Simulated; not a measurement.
## Nudged elastic band, with input and output: BH2Cl2OF

System: BH2Cl2OF.
Method: RKS revPBE/def2-SVP.

One setting was made poor on purpose. It belongs to a series of runs on one base structure; here: band between the two ends. Figures and captions count atoms from 1; the log counts them from 0 in places.

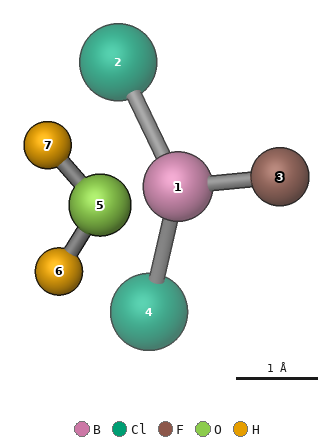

**Figure 1.** The input geometry (ball-and-stick view, seen at a tilt; atoms are numbered from 1 in the order of the input). Bond lengths as drawn: B–Cl 1.84 Å, B–F 1.35 Å and H–O 0.98 Å.

Summary:

| quantity | value |
| --- | --- |
| outcome | converged |
| highest image above the start | 0.576 eV |
| highest image above the end | 0.882 eV |
| hardware | 2 threads of Arm Neoverse V1, 24 GiB of memory available, shared host |
| wall time | 83 s (CPU time 2.7 min) |
| peak memory | 0.12 GiB |

Notes:

A deliberately poor setting: straight start. Whether the highest image is a saddle point, and of what order, was not checked.

Input file:
```yaml
crystal:
  periodic: [false, false, false]
  atoms:
    - { symbol: B, position_ang: [0.001895, -0.080081, 0.149819] }
    - { symbol: Cl, position_ang: [-0.085615, 0.581387, 1.868143] }
    - { symbol: F, position_ang: [1.170052, 0.12388, -0.492936] }
    - { symbol: Cl, position_ang: [-1.51866, 0.151145, -0.865357] }
    - { symbol: O, position_ang: [-0.03015, -1.794675, 0.433396] }
    - { symbol: H, position_ang: [-0.895944, -2.074825, 0.060121] }
    - { symbol: H, position_ang: [-0.113081, -1.868031, 1.410815] }
basis:
  gaussian: { orbitals: def2-SVP }
hamiltonian:
  xc: revpbe
neb:
  order_check: false
  images: 5
  f_tol: 0.05
  max_iterations: 60
  initial_path: linear
  final_atoms:
    - { symbol: B, position_ang: [-0.19865882, -0.33163103, -0.80587777] }
    - { symbol: Cl, position_ang: [0.49291537, -0.98464171, 3.57327074] }
    - { symbol: F, position_ang: [0.83761156, 0.5025626, -0.81347463] }
    - { symbol: Cl, position_ang: [-1.23359764, -0.46587383, -2.24639895] }
    - { symbol: O, position_ang: [-0.42969948, -1.06561013, 0.32390191] }
    - { symbol: H, position_ang: [-1.20778435, -1.64737214, 0.24470444] }
    - { symbol: H, position_ang: [0.26771037, -0.96863375, 2.28787527] }
```

Launch command:
```bash
dft run input.yaml --threads 2 --pin off --max-ram 3072MiB --backend cpu --events-out ev --progress --plain --runs-dir out
```

Output:
```
Engine: dft, aarch64-unknown-linux-gnu
Functional definition: revPBE
  parameter kappa = 1.245
  parameter beta = 0.06672455060314922
  exchange = pbe_x(kappa = kappa, mu = beta*pi^2/3)
  correlation = pbe_c(beta = beta)
951 factors; their error is unknown
mean field evaluation 1: about -30500.0297 eV, gradient 4.8e1 eV
mean field evaluation 2: about -30491.0128 eV, gradient 8.7e1 eV
mean field evaluation 4: about -30503.7977 eV, gradient 1.5e0 eV
mean field evaluation 8: about -30503.8023 eV, gradient 5.5e-2 eV
mean field evaluation 16: about -30503.7558 eV, gradient 6.2e-5 eV
mean field -30503.75577218 eV, -1120.9923484393 hartree, gradient 6.2e-5 eV, S^2 0.000000; 0 other end points of the search recorded, 0 dependent functions left out
the calculation of the forces begins
reference -30503.75580560 eV, -1120.9923496674 hartree; 29, 29 occupied and 59, 59 virtual orbitals, 951 factors
951 factors; their error is unknown
mean field evaluation 32: about -30504.0618 eV, gradient 1.2e-4 eV
mean field -30504.06175942 eV, -1121.0035932631 hartree, gradient 2.5e-5 eV, S^2 0.000000; 0 other end points of the search recorded, 0 dependent functions left out
[... from here on the field's lines of each further geometry are left out, up to the last ...]
NEB iter   1: max|band force component| = 3.276e0 eV/Å  barrier→ = 1.7978 eV  barrier← = 2.1037 eV  Δτ_max = 0.2000 Å  (185 SCF iters)
NEB iter   2: max|band force component| = 1.759e0 eV/Å  barrier→ = 0.9431 eV  barrier← = 1.2491 eV  Δτ_max = 0.2000 Å  (156 SCF iters)
NEB iter   3: max|band force component| = 2.272e0 eV/Å  barrier→ = 0.6095 eV  barrier← = 0.9155 eV  Δτ_max = 0.1000 Å  (155 SCF iters)
NEB iter   4: max|band force component| = 2.122e0 eV/Å  barrier→ = 0.4510 eV  barrier← = 0.7569 eV  Δτ_max = 0.1013 Å  (138 SCF iters)
NEB iter   5: max|band force component| = 1.214e0 eV/Å  barrier→ = 0.4614 eV  barrier← = 0.7674 eV  Δτ_max = 0.0999 Å  (135 SCF iters)
NEB iter   6: max|band force component| = 6.813e-1 eV/Å  barrier→ = 0.4642 eV  barrier← = 0.7702 eV  Δτ_max = 0.0538 Å  (139 SCF iters)
NEB iter   7: max|band force component| = 6.886e-1 eV/Å  barrier→ = 0.4708 eV  barrier← = 0.7768 eV  CI = image 1  Δτ_max = 0.1005 Å  (131 SCF iters)
NEB iter   8: max|band force component| = 5.808e-1 eV/Å  barrier→ = 0.5808 eV  barrier← = 0.8867 eV  CI = image 1  Δτ_max = 0.0499 Å  (134 SCF iters)
NEB iter   9: max|band force component| = 2.327e-1 eV/Å  barrier→ = 0.5971 eV  barrier← = 0.9031 eV  CI = image 1  Δτ_max = 0.0318 Å  (127 SCF iters)
NEB iter  10: max|band force component| = 1.561e-1 eV/Å  barrier→ = 0.5859 eV  barrier← = 0.8919 eV  CI = image 1  Δτ_max = 0.0503 Å  (134 SCF iters)
NEB iter  11: max|band force component| = 5.045e-1 eV/Å  barrier→ = 0.5785 eV  barrier← = 0.8845 eV  CI = image 1  Δτ_max = 0.0250 Å  (130 SCF iters)
NEB iter  12: max|band force component| = 1.348e-1 eV/Å  barrier→ = 0.5769 eV  barrier← = 0.8828 eV  CI = image 1  Δτ_max = 0.0496 Å  (126 SCF iters)
the calculation of the forces begins
reference -30504.05792809 eV, -1121.0034524644 hartree; 29, 29 occupied and 59, 59 virtual orbitals, 951 factors
951 factors; their error is unknown
mean field evaluation 576: about -30503.2213 eV, gradient 1.6e0 eV
mean field -30503.18002074 eV, -1120.9711899640 hartree, gradient 7.0e-6 eV, S^2 0.000000; 1 other end points of the search recorded, 0 dependent functions left out
the calculation of the forces begins
reference -30503.18005392 eV, -1120.9711911834 hartree; 29, 29 occupied and 59, 59 virtual orbitals, 951 factors
NEB iter  13: max|band force component| = 4.465e-2 eV/Å  barrier→ = 0.5758 eV  barrier← = 0.8817 eV  CI = image 1  Δτ_max = 0.0000 Å  (265 SCF iters)
```

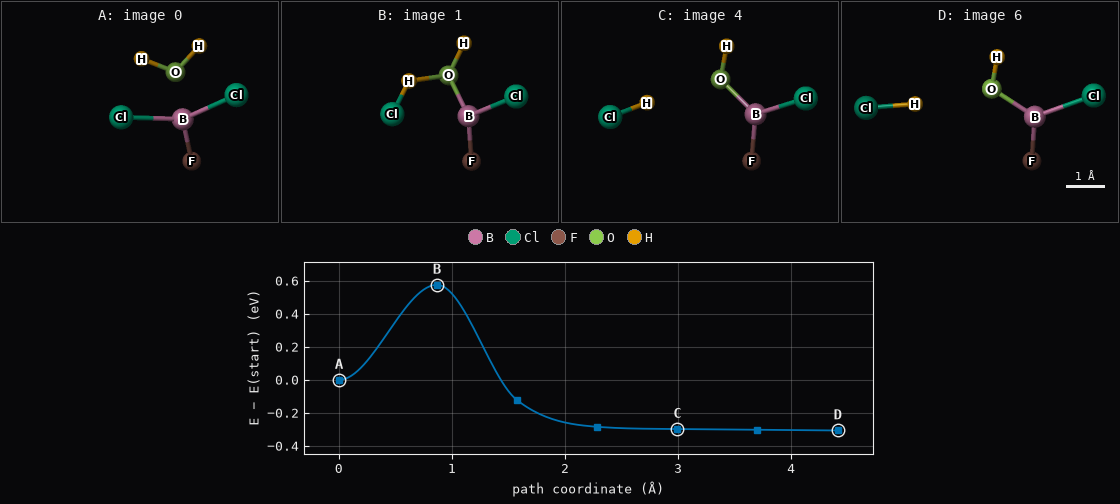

**Figure 2.** Images of the last band (counted from 0; ball-and-stick, seen on its broad side) above the energy along the path; the line is a cubic interpolation that uses the forces. The highest image is number 1, 0.576 eV above the start and 0.882 eV above the end (the climbing image); the end lies 0.306 eV below the start. The path is 4.41 Å long. The band converged in 13 iterations.

```
Total energy: -30503.18005392 eV, -1120.9711911834 hartree
Atom 0 at    -0.002871    -0.341457    -0.101947 Å, force    -0.011681     0.046931     0.010790 eV/Å
Atom 1 at    -0.081559     0.216436     2.070945 Å, force     0.005760    -0.007218    -0.013973 eV/Å
Atom 2 at     1.206944     0.035308    -0.520840 Å, force     0.010204    -0.001244    -0.010180 eV/Å
Atom 3 at    -1.467961     0.250930    -0.951349 Å, force     0.018178    -0.006518     0.007275 eV/Å
Atom 4 at    -0.069897    -1.768455     0.373324 Å, force    -0.043638    -0.004196    -0.005697 eV/Å
Atom 5 at    -0.962667    -2.123754     0.181199 Å, force     0.019283    -0.037549    -0.003612 eV/Å
Atom 6 at    -0.093493    -1.230208     1.512670 Å, force     0.001894     0.009796     0.015396 eV/Å
Dipole moment:    -0.306178    -0.545699     0.007305 e Å
this run last wrote the band of iteration 13 to [file]
```

The last band as extended XYZ (Å, eV, eV/Å):
```
7
Properties=species:S:1:pos:R:3:forces:R:3 image=0 energy=-30503.75577
B     0.0019   -0.0801    0.1498   -0.0172  -0.0178   0.0034
Cl   -0.0856    0.5814    1.8681    0.0048   0.0019   0.0091
F     1.1701    0.1239   -0.4929    0.0218   0.0154  -0.0140
Cl   -1.5187    0.1511   -0.8654   -0.0045   0.0010  -0.0034
O    -0.0301   -1.7947    0.4334    0.0129  -0.0004   0.0013
H    -0.8959   -2.0748    0.0601   -0.0022  -0.0004   0.0056
H    -0.1131   -1.8680    1.4108   -0.0156   0.0003  -0.0021
7
Properties=species:S:1:pos:R:3:forces:R:3 image=1 energy=-30503.18002
B    -0.0029   -0.3415   -0.1019   -0.0117   0.0469   0.0108
Cl   -0.0816    0.2164    2.0709    0.0058  -0.0072  -0.0140
F     1.2069    0.0353   -0.5208    0.0102  -0.0012  -0.0102
Cl   -1.4680    0.2509   -0.9513    0.0182  -0.0065   0.0073
O    -0.0699   -1.7685    0.3733   -0.0436  -0.0042  -0.0057
H    -0.9627   -2.1238    0.1812    0.0193  -0.0375  -0.0036
H    -0.0935   -1.2302    1.5127    0.0019   0.0098   0.0154
7
Properties=species:S:1:pos:R:3:forces:R:3 image=2 energy=-30503.87817
B    -0.0203   -0.5379   -0.4108   -0.0348  -0.1516  -0.2603
Cl   -0.0206    0.1775    2.4456   -0.0044  -0.0258   0.3279
F     1.1930   -0.0245   -0.5787   -0.0065  -0.0019  -0.0254
Cl   -1.4516    0.3148   -1.0250   -0.0139   0.0307  -0.0824
O    -0.1230   -1.7936    0.1556    0.0032  -0.0394  -0.1740
H    -1.0438   -2.1146    0.1536   -0.0192  -0.0131  -0.0471
H    -0.0053   -0.9831    1.8238    0.0756   0.2012   0.2612
7
Properties=species:S:1:pos:R:3:forces:R:3 image=3 energy=-30504.03989
B    -0.0701   -0.5737   -0.6031   -0.0015   0.0046  -0.0204
Cl    0.0780    0.0882    2.9017    0.0016  -0.0090   0.0383
F     1.1541   -0.0805   -0.7704   -0.0035  -0.0001  -0.0125
Cl   -1.4628    0.2675   -1.3192   -0.0038  -0.0057  -0.0256
O    -0.2085   -1.7287    0.1180    0.0019  -0.0054   0.0040
H    -1.1364   -2.0235    0.1662   -0.0070   0.0085  -0.0061
H     0.1742   -0.9106    2.0708    0.0123   0.0072   0.0224
7
Properties=species:S:1:pos:R:3:forces:R:3 image=4 energy=-30504.05333
B    -0.1122   -0.6106   -0.7116   -0.0403  -0.0225  -0.0458
Cl    0.2654    0.0023    3.1820    0.0015   0.0058   0.0010
F     1.1158   -0.1318   -0.8864    0.0193   0.0053   0.0226
Cl   -1.4354   -0.0334   -1.7496   -0.0065   0.0103  -0.0063
O    -0.3139   -1.5482    0.2633    0.0420   0.0153   0.0226
H    -1.2421   -1.8409    0.3121   -0.0134   0.0018   0.0034
H     0.2508   -0.7986    2.1541   -0.0026  -0.0160   0.0026
7
Properties=species:S:1:pos:R:3:forces:R:3 image=5 energy=-30504.05789
B    -0.1512   -0.6565   -0.7848   -0.0019  -0.0063   0.0002
Cl    0.4863   -0.0476    3.3547    0.0014  -0.0016   0.0030
F     1.0599   -0.1269   -0.9314    0.0008   0.0021  -0.0019
Cl   -1.3444   -0.5040   -2.0937   -0.0010  -0.0008  -0.0034
O    -0.4346   -1.3100    0.3825    0.0016   0.0074   0.0050
H    -1.3444   -1.6581    0.4114   -0.0004  -0.0003  -0.0035
H     0.2567   -0.6580    2.2253   -0.0006  -0.0006   0.0006
7
Properties=species:S:1:pos:R:3:forces:R:3 image=6 energy=-30504.06176
B    -0.1859   -0.7118   -0.8649    0.0081  -0.0054  -0.0036
Cl    0.6049   -0.1670    3.5123   -0.0064  -0.0102  -0.0245
F     1.0060   -0.1766   -1.1152   -0.0065   0.0016  -0.0065
Cl   -1.3090   -1.0308   -2.2069    0.0128   0.0040   0.0183
O    -0.5049   -1.0022    0.4322   -0.0221  -0.0032  -0.0158
H    -1.3951   -1.3881    0.5257    0.0070   0.0027   0.0076
H     0.3126   -0.4847    2.2807    0.0073   0.0104   0.0246
```
